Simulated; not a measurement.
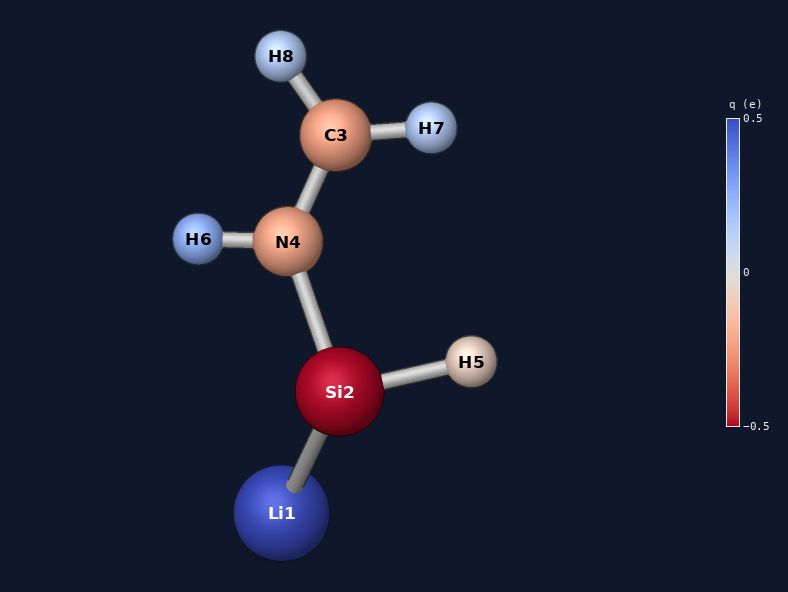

Atoms are coloured by their Mulliken charges. The geometry was computed by an optimisation with PBE0-D4/def2-TZVP. No frequency run is at hand to confirm it as a minimum. Properties computed with RKS PBE0-D4/def2-TZVP.

### Which atom carries the highest charge (most positive or least negative)?

Li1 (0.50 e).

### And the lowest?

Si2 (−0.49 e).

List the Mulliken charges.

| atom | value (e) |
| --- | --- |
| Li1 | 0.50 |
| Si2 | −0.49 |
| C3 | −0.23 |
| N4 | −0.21 |
| H5 | −0.07 |
| H6 | 0.23 |
| H7 | 0.13 |
| H8 | 0.13 |

Mulliken values depend strongly on the basis set and can even reverse the polarity of a bond.

Run time: the PBE0-D4/def2-TZVP run behind this (8 atoms in its input) took 22 s of wall time on 2 threads of Arm Neoverse V1. The host was shared with other jobs. The program was a development build.
